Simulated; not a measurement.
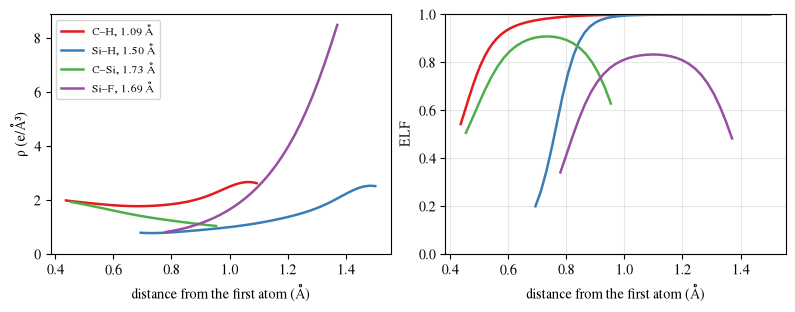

CH3F2Si (SMILES [CH2-][SiH](F)F) (charge −1). Electron density and ELF along straight lines between neighbouring atoms. The curves leave out the atomic cores.

Geometry: PBE0-D3(BJ)/def2-SVPD.

Computed with an electronic-structure code, isolated molecule in a Gaussian basis; Kohn-Sham density functional theory, functional PBE0.

```xyz
7

C    -1.0148    1.1549    0.4419
F     1.2401   -0.5065   -0.5033
F    -0.9863   -1.3997   -1.0420
Si   -0.3152   -0.4030    0.1417
H    -0.2433   -1.3028    1.3413
H    -1.1611    1.9551   -0.2890
H    -1.3444    1.3752    1.4630
```

> What can be read from the curves?

C–H (1.09 Å): ρ at the midpoint is about 1.9 e/Å³; the ELF climbs to about 1 towards the hydrogen, as it does in any bond to H (an ordinary covalent bond to hydrogen).
Si–H (1.50 Å): ρ at the midpoint is about 0.78 e/Å³; the ELF climbs to about 1 towards the hydrogen.
C–Si (1.73 Å): ρ at the midpoint is about 1.1 e/Å³; the ELF peaks at about 0.90 between the atoms; a covalent bond.
Si–F (1.69 Å): ρ at the midpoint is about 0.95 e/Å³; the ELF peaks at about 0.85 in the valence shell of F, 0.6 Å from its nucleus, and is about 0.55 at the midpoint.

Run time: the run behind this (7 atoms in its input) took 2.8 s on 2 threads of Intel Xeon Platinum 8488C (Sapphire Rapids). Command: `dft run input.yaml --threads 2 --pin off --max-ram 4350MiB --events-out events.jsonl --progress --plain --runs-dir runs`. The host was shared, so the time is rough. The program was a development build.
